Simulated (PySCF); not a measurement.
# HS···CN-···HMg: magnetic exchange

Wanted: magnetic exchange for HS···CN-···HMg.

Computed with PySCF 2.14.0 and routines of our own; the level stands in each step. Atoms count from 0.

### Step 1. The starting structure

6 atoms, charge -1, high-spin multiplicity 3; geometry from: GFN2-xTB fragments, placed rigidly.

The system (radical pair across a spacer): HS···CN-···HMg. The radical centres are 6.96 Å apart, edge to face; the spin sites are atoms 0, 1 (1 unpaired) and atoms 2, 3 (1 unpaired).

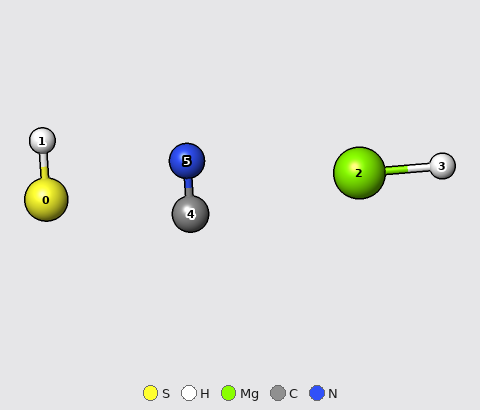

The starting geometry (sulfur yellow, hydrogen white, magnesium green, carbon grey, nitrogen blue); sticks join atoms by distance alone.

### Step 2. Magnetic exchange: CASSCF and SC-NEVPT2/def2-TZVP (2,2)

The job: settings as JSON, then the geometry in Å.

```
{"job": {"kind": "cas", "basis": "def2-TZVP", "active": "magnetic", "zfs": true}, "charge": -1, "high_spin_multiplicity": 3, "spin_sites": [[[0, 1], 1], [[2, 3], 1]]}
S      0.221800     0.000000    -3.684800
H     -1.108800     0.000000    -3.684800
Mg     0.221800     0.000000     3.280200
H      0.221800    -0.000000     5.124100
C      0.821800     0.000000    -0.517300
N     -0.378300     0.000000    -0.517300
```

With the program's defaults for keys left out, this is: CASSCF and SC-NEVPT2/def2-TZVP spin states, gas phase.

Started as:

```console
> OMP_NUM_THREADS=1 python exch_run.py task.json out
```

The driver reads the jobs from task.json and runs them one after another.

Log:

```text
start orbitals: natural orbitals of the high-spin HF determinant (converged)
active space: 2 electrons in 2 orbitals, 21 closed; orbitals optimised for multiplicities 3 1
macro   0  E = -690.5881190072  dE =  0.000e+00  |g| = 2.912e-02
macro   1  E = -690.5884951547  dE = -3.761e-04  |g| = 1.209e-02
macro   2  E = -690.5886137440  dE = -1.186e-04  |g| = 5.854e-03
macro   3  E = -690.5886275616  dE = -1.382e-05  |g| = 3.296e-03
macro   4  E = -690.5886316924  dE = -4.131e-06  |g| = 2.457e-03
macro   5  E = -690.5886324059  dE = -7.135e-07  |g| = 1.383e-03
macro   6  E = -690.5886326262  dE = -2.203e-07  |g| = 3.700e-04
macro   7  E = -690.5886326621  dE = -3.583e-08  |g| = 1.021e-04
CASSCF converged, mean energy = -690.5886326621
2S+1 = 3  root 0  E(CAS) = -690.58851007  E(NEVPT2) = -691.28185173  occupations 1.000 1.000
2S+1 = 1  root 0  E(CAS) = -690.58875526  E(NEVPT2) = -691.28217597  occupations 1.082 0.918
2S+1 = 1  root 1  E(CAS) = -690.38385305  E(NEVPT2) = -691.20163543  occupations 2.000 0.000
2S+1 = 1  root 2  E(CAS) = -690.20763974  E(NEVPT2) = -691.08902389  occupations 2.000 0.000
D(spin-spin) = -0.0125 cm-1, E/D = 0.019
D(spin-orbit) = 0.0000 cm-1, D(total) = -0.0125 cm-1, E/D = 0.019
```

It took 12 s on 1 thread of Arm Neoverse N1, shared host; peak memory 0.28 GiB.

The zero-field D of this run is left out: a site is a ²Π radical whose second π component lies outside the active space, so the spin-orbit part is missed.

Key values:

| quantity | value |
| --- | --- |
| J (CASSCF) | -27 cm⁻¹ |
| J (NEVPT2) | -36 cm⁻¹ |
| low less high spin (NEVPT2) | -0.2 kcal/mol |
| diradical index y0 | 0.92 |

Mulliken spin populations of the high-spin state:

| atom | value (e) |
| --- | --- |
| S0 | 0.98 |
| H1 | 0.00 |
| Mg2 | 0.94 |
| H3 | 0.06 |
| C4 | 0.00 |
| N5 | 0.02 |

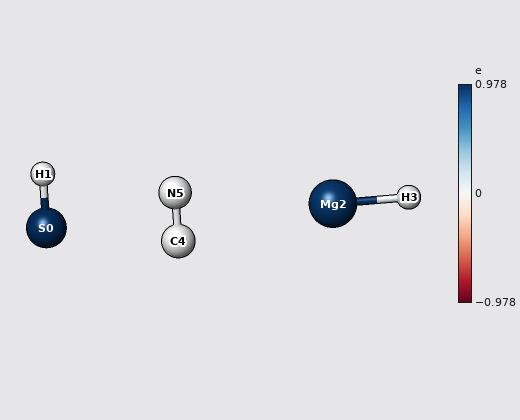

Mulliken spin populations of the high-spin state, as colours on the atoms.

### Step 3. Magnetic exchange: HF/def2-TZVP

The job: settings as JSON, then the geometry in Å.

```
{"job": {"kind": "bs", "xc": "HF", "basis": "def2-TZVP", "rks": true}, "charge": -1, "high_spin_multiplicity": 3, "spin_sites": [[[0, 1], 1], [[2, 3], 1]]}
S      0.221800     0.000000    -3.684800
H     -1.108800     0.000000    -3.684800
Mg     0.221800     0.000000     3.280200
H      0.221800    -0.000000     5.124100
C      0.821800     0.000000    -0.517300
N     -0.378300     0.000000    -0.517300
```

Method: HF/def2-TZVP high-spin, broken-symmetry and restricted single points, gas phase.

Log:

```text
high-spin state, multiplicity 3
final grid: 56224 points
cycle   1  E = -690.4528660657  dE = -3.986e-01  |g| = 2.963e-01  |ddm| = 1.345e+00
cycle   2  E = -690.5269391944  dE = -7.407e-02  |g| = 2.572e-01  |ddm| = 5.145e-01
cycle   3  E = -690.5648262447  dE = -3.789e-02  |g| = 9.052e-02  |ddm| = 1.918e-01
cycle   4  E = -690.5815395237  dE = -1.671e-02  |g| = 5.975e-02  |ddm| = 1.665e-01
cycle   5  E = -690.5916496849  dE = -1.011e-02  |g| = 3.075e-02  |ddm| = 1.436e-01
cycle   6  E = -690.5950515623  dE = -3.402e-03  |g| = 1.447e-02  |ddm| = 9.516e-02
cycle   7  E = -690.5957403102  dE = -6.887e-04  |g| = 7.210e-03  |ddm| = 4.677e-02
cycle   8  E = -690.5958972673  dE = -1.570e-04  |g| = 3.227e-03  |ddm| = 2.939e-02
cycle   9  E = -690.5959171920  dE = -1.992e-05  |g| = 1.774e-03  |ddm| = 6.277e-03
cycle  10  E = -690.5959281713  dE = -1.098e-05  |g| = 1.150e-03  |ddm| = 5.583e-03
cycle  11  E = -690.5959344613  dE = -6.290e-06  |g| = 8.898e-04  |ddm| = 3.918e-03
cycle  12  E = -690.5959390850  dE = -4.624e-06  |g| = 7.144e-04  |ddm| = 3.216e-03
cycle  13  E = -690.5959431631  dE = -4.078e-06  |g| = 5.615e-04  |ddm| = 3.298e-03
cycle  14  E = -690.5959459203  dE = -2.757e-06  |g| = 4.277e-04  |ddm| = 2.882e-03
cycle  15  E = -690.5959477316  dE = -1.811e-06  |g| = 2.585e-04  |ddm| = 2.992e-03
cycle  16  E = -690.5959484756  dE = -7.440e-07  |g| = 1.176e-04  |ddm| = 2.485e-03
cycle  17  E = -690.5959485805  dE = -1.049e-07  |g| = 4.912e-05  |ddm| = 9.587e-04
cycle  18  E = -690.5959485910  dE = -1.054e-08  |g| = 2.703e-05  |ddm| = 2.207e-04
cycle  19  E = -690.5959485934  dE = -2.352e-09  |g| = 1.841e-05  |ddm| = 6.653e-05
converged SCF energy = -690.5959485934

broken-symmetry state, M_S = 0, start: spins of the second site flipped
final grid: 56224 points
cycle   1  E = -690.5942671217  dE = -6.354e-03  |g| = 3.153e-02  |ddm| = 8.703e-02
cycle   2  E = -690.5953686854  dE = -1.102e-03  |g| = 1.470e-02  |ddm| = 3.738e-02
cycle   3  E = -690.5957459599  dE = -3.773e-04  |g| = 4.562e-03  |ddm| = 3.295e-02
cycle   4  E = -690.5957978634  dE = -5.190e-05  |g| = 3.278e-03  |ddm| = 1.166e-02
cycle   5  E = -690.5958240489  dE = -2.619e-05  |g| = 1.776e-03  |ddm| = 8.853e-03
cycle   6  E = -690.5958374308  dE = -1.338e-05  |g| = 1.047e-03  |ddm| = 7.671e-03
cycle   7  E = -690.5958426612  dE = -5.230e-06  |g| = 7.140e-04  |ddm| = 4.857e-03
cycle   8  E = -690.5958456305  dE = -2.969e-06  |g| = 5.473e-04  |ddm| = 3.113e-03
cycle   9  E = -690.5958480194  dE = -2.389e-06  |g| = 4.239e-04  |ddm| = 2.370e-03
cycle  10  E = -690.5958504121  dE = -2.393e-06  |g| = 2.568e-04  |ddm| = 3.487e-03
cycle  11  E = -690.5958512943  dE = -8.822e-07  |g| = 1.358e-04  |ddm| = 2.607e-03
cycle  12  E = -690.5958514437  dE = -1.495e-07  |g| = 9.128e-05  |ddm| = 9.741e-04
cycle  13  E = -690.5958515015  dE = -5.776e-08  |g| = 5.609e-05  |ddm| = 4.847e-04
cycle  14  E = -690.5958515240  dE = -2.256e-08  |g| = 3.066e-05  |ddm| = 2.962e-04
cycle  15  E = -690.5958515302  dE = -6.187e-09  |g| = 1.535e-05  |ddm| = 1.748e-04
converged SCF energy = -690.5958515302

<S^2> high spin = 2.0354, broken symmetry = 1.0270
E(HS) - E(BS) = -21.30 cm-1
J_noodleman = 21.30 cm-1
J_unprojected = 10.65 cm-1
J_yamaguchi = 21.13 cm-1

restricted closed-shell singlet
final grid: 56224 points
cycle   1  E = -687.7292909665  dE =  2.656e+00  |g| = 1.302e+00  |ddm| = 2.911e+00
cycle   2  E = -672.7403616118  dE =  1.499e+01  |g| = 6.060e+00  |ddm| = 4.929e+00
cycle   3  E = -686.7277530085  dE = -1.399e+01  |g| = 2.027e+00  |ddm| = 3.056e+00
cycle   4  E = -690.2156588753  dE = -3.488e+00  |g| = 8.019e-01  |ddm| = 3.067e+00
cycle   5  E = -690.3512928047  dE = -1.356e-01  |g| = 5.128e-01  |ddm| = 4.601e-01
cycle   6  E = -690.4278379480  dE = -7.655e-02  |g| = 2.973e-01  |ddm| = 4.174e-01
cycle   7  E = -690.4623979441  dE = -3.456e-02  |g| = 1.540e-01  |ddm| = 3.124e-01
cycle   8  E = -690.4842581808  dE = -2.186e-02  |g| = 4.736e-02  |ddm| = 4.140e-01
cycle   9  E = -690.4910721425  dE = -6.814e-03  |g| = 6.175e-02  |ddm| = 3.238e-01
cycle  10  E = -690.4930233227  dE = -1.951e-03  |g| = 4.117e-02  |ddm| = 1.162e-01
cycle  11  E = -690.4944005624  dE = -1.377e-03  |g| = 1.026e-02  |ddm| = 1.584e-01
cycle  12  E = -690.4944770592  dE = -7.650e-05  |g| = 1.236e-02  |ddm| = 4.034e-02
cycle  13  E = -690.4945604343  dE = -8.338e-05  |g| = 2.613e-03  |ddm| = 2.882e-02
cycle  14  E = -690.4945695167  dE = -9.082e-06  |g| = 1.222e-03  |ddm| = 1.072e-02
cycle  15  E = -690.4945707345  dE = -1.218e-06  |g| = 8.511e-04  |ddm| = 2.480e-03
cycle  16  E = -690.4945712265  dE = -4.920e-07  |g| = 1.566e-04  |ddm| = 2.328e-03
cycle  17  E = -690.4945712476  dE = -2.113e-08  |g| = 9.283e-05  |ddm| = 3.411e-04
cycle  18  E = -690.4945712526  dE = -5.041e-09  |g| = 1.880e-05  |ddm| = 2.326e-04
converged SCF energy = -690.4945712526
```

It took 8.2 s on 1 thread of Arm Neoverse N1, shared host; peak memory 0.28 GiB.

From this job:

| quantity | value |
| --- | --- |
| J (Yamaguchi) | 21 cm⁻¹ |
| low less high spin, projected | 0.1 kcal/mol |
| closed shell less high spin (no spin gap: the broken-symmetry state lies far lower) | 63.6 kcal/mol |

### Step 4. Magnetic exchange: CAM-B3LYP/def2-TZVP

The job: settings as JSON, then the geometry in Å.

```
{"job": {"kind": "bs", "xc": "CAM-B3LYP", "grid": 1, "basis": "def2-TZVP", "rks": true}, "charge": -1, "high_spin_multiplicity": 3, "spin_sites": [[[0, 1], 1], [[2, 3], 1]]}
S      0.221800     0.000000    -3.684800
H     -1.108800     0.000000    -3.684800
Mg     0.221800     0.000000     3.280200
H      0.221800    -0.000000     5.124100
C      0.821800     0.000000    -0.517300
N     -0.378300     0.000000    -0.517300
```

Method: CAM-B3LYP/def2-TZVP high-spin, broken-symmetry and restricted single points, gas phase.

Log:

```text
high-spin state, multiplicity 3
final grid: 27792 points
cycle   1  E = -692.2520525509  dE = -2.667e-02  |g| = 4.776e-02  |ddm| = 2.522e-01
cycle   2  E = -692.2534947811  dE = -1.442e-03  |g| = 3.330e-02  |ddm| = 9.780e-02
cycle   3  E = -692.2540494870  dE = -5.547e-04  |g| = 1.384e-02  |ddm| = 3.149e-02
cycle   4  E = -692.2541943766  dE = -1.449e-04  |g| = 9.009e-03  |ddm| = 1.483e-02
cycle   5  E = -692.2543082860  dE = -1.139e-04  |g| = 3.390e-03  |ddm| = 1.586e-02
cycle   6  E = -692.2543386737  dE = -3.039e-05  |g| = 1.401e-03  |ddm| = 1.008e-02
cycle   7  E = -692.2543460815  dE = -7.408e-06  |g| = 6.611e-04  |ddm| = 5.313e-03
cycle   8  E = -692.2543475764  dE = -1.495e-06  |g| = 2.634e-04  |ddm| = 2.787e-03
cycle   9  E = -692.2543477971  dE = -2.207e-07  |g| = 1.206e-04  |ddm| = 7.151e-04
cycle  10  E = -692.2543478427  dE = -4.561e-08  |g| = 6.674e-05  |ddm| = 3.003e-04
cycle  11  E = -692.2543478575  dE = -1.487e-08  |g| = 2.780e-05  |ddm| = 2.275e-04
cycle  12  E = -692.2543478601  dE = -2.579e-09  |g| = 1.304e-05  |ddm| = 1.005e-04
converged SCF energy = -692.2543478601

broken-symmetry state, M_S = 0, start: spins of the second site flipped
final grid: 27792 points
cycle   1  E = -692.2540836758  dE = -2.803e-03  |g| = 1.408e-02  |ddm| = 7.940e-02
cycle   2  E = -692.2544193548  dE = -3.357e-04  |g| = 5.813e-03  |ddm| = 3.021e-02
cycle   3  E = -692.2544760766  dE = -5.672e-05  |g| = 6.816e-03  |ddm| = 1.804e-02
cycle   4  E = -692.2544994480  dE = -2.337e-05  |g| = 1.258e-03  |ddm| = 4.665e-03
cycle   5  E = -692.2545042839  dE = -4.836e-06  |g| = 6.512e-04  |ddm| = 4.842e-03
cycle   6  E = -692.2545054805  dE = -1.197e-06  |g| = 2.228e-04  |ddm| = 2.699e-03
cycle   7  E = -692.2545057110  dE = -2.304e-07  |g| = 9.658e-05  |ddm| = 1.250e-03
cycle   8  E = -692.2545057401  dE = -2.912e-08  |g| = 4.667e-05  |ddm| = 3.035e-04
cycle   9  E = -692.2545057476  dE = -7.544e-09  |g| = 2.460e-05  |ddm| = 1.233e-04
converged SCF energy = -692.2545057476

<S^2> high spin = 2.0121, broken symmetry = 1.0044
E(HS) - E(BS) = 34.65 cm-1
J_noodleman = -34.65 cm-1
J_unprojected = -17.33 cm-1
J_yamaguchi = -34.39 cm-1

restricted closed-shell singlet
final grid: 27792 points
cycle   1  E = -689.0961463703  dE =  2.981e+00  |g| = 1.498e+00  |ddm| = 3.226e+00
cycle   2  E = -653.7836726832  dE =  3.531e+01  |g| = 8.651e+00  |ddm| = 5.522e+00
cycle   3  E = -687.6644559430  dE = -3.388e+01  |g| = 2.638e+00  |ddm| = 3.561e+00
cycle   4  E = -688.7891467574  dE = -1.125e+00  |g| = 1.800e+00  |ddm| = 2.809e+00
cycle   5  E = -691.8764248293  dE = -3.087e+00  |g| = 8.777e-01  |ddm| = 4.108e+00
cycle   6  E = -692.0353766802  dE = -1.590e-01  |g| = 5.194e-01  |ddm| = 6.181e-01
cycle   7  E = -692.0963232746  dE = -6.095e-02  |g| = 3.604e-01  |ddm| = 2.997e-01
cycle   8  E = -692.1449428312  dE = -4.862e-02  |g| = 2.200e-01  |ddm| = 3.837e-01
cycle   9  E = -691.9350658225  dE =  2.099e-01  |g| = 6.310e-01  |ddm| = 1.941e+00
cycle  10  E = -692.0198653221  dE = -8.480e-02  |g| = 5.423e-01  |ddm| = 2.608e-01
cycle  11  E = -692.0210839373  dE = -1.219e-03  |g| = 5.449e-01  |ddm| = 4.523e-02
cycle  12  E = -691.9389002772  dE =  8.218e-02  |g| = 6.111e-01  |ddm| = 2.724e-01
cycle  13  E = -691.9167367267  dE =  2.216e-02  |g| = 6.248e-01  |ddm| = 7.318e-02
cycle  14  E = -692.0204366026  dE = -1.037e-01  |g| = 5.331e-01  |ddm| = 3.209e-01
cycle  15  E = -692.1718207732  dE = -1.514e-01  |g| = 2.483e-01  |ddm| = 6.285e-01
cycle  16  E = -692.1874827124  dE = -1.566e-02  |g| = 1.797e-01  |ddm| = 1.493e-01
cycle  17  E = -692.2058490323  dE = -1.837e-02  |g| = 2.522e-02  |ddm| = 3.782e-01
cycle  18  E = -692.2058758786  dE = -2.685e-05  |g| = 1.922e-02  |ddm| = 1.935e-02
cycle  19  E = -692.2060962779  dE = -2.204e-04  |g| = 1.316e-03  |ddm| = 3.637e-02
cycle  20  E = -692.2060986032  dE = -2.325e-06  |g| = 2.177e-03  |ddm| = 8.298e-03
cycle  21  E = -692.2061027567  dE = -4.154e-06  |g| = 5.088e-04  |ddm| = 5.008e-03
cycle  22  E = -692.2061032470  dE = -4.903e-07  |g| = 3.715e-04  |ddm| = 2.707e-03
cycle  23  E = -692.2061033913  dE = -1.443e-07  |g| = 6.381e-05  |ddm| = 1.227e-03
cycle  24  E = -692.2061033964  dE = -5.080e-09  |g| = 3.972e-05  |ddm| = 4.091e-04
converged SCF energy = -692.2061033964
```

Run time: 30 s. Hardware: 1 thread of Arm Neoverse N1, shared host; peak memory 0.42 GiB.

Key values:

| quantity | value |
| --- | --- |
| J (Yamaguchi) | -34 cm⁻¹ |
| low less high spin, projected | -0.2 kcal/mol |
| closed shell less high spin (no spin gap: the broken-symmetry state lies far lower) | 30.3 kcal/mol |

[end of part 1 of 2]
